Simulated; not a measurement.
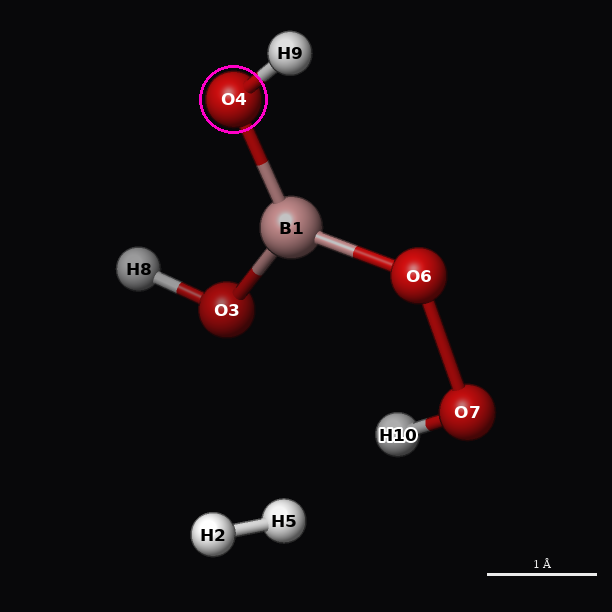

Orthographic view. Atoms fade into the background with distance from the viewer. The geometry was computed by an optimisation with PBE0-D4/def2-TZVP. No frequency run is at hand to confirm it as a minimum.

**Name the neighbours of the circled atom.**

The circled atom is O4; it is bonded to B1, H9.

**What is the shortest path along bonds from the circled atom to H8?**

O4–B1–O3–H8, 3 bonds; through space the two are 2.49 Å apart.

**Of O4 and H9, which is nearer the viewer?**

H9; the bond to O4 points away from the viewer, so it looks shorter than its 0.96 Å.

The PBE0-D4/def2-TZVP run behind this (10 atoms in its input) took 53 s on 4 threads (processor not recorded). The program was a development build.
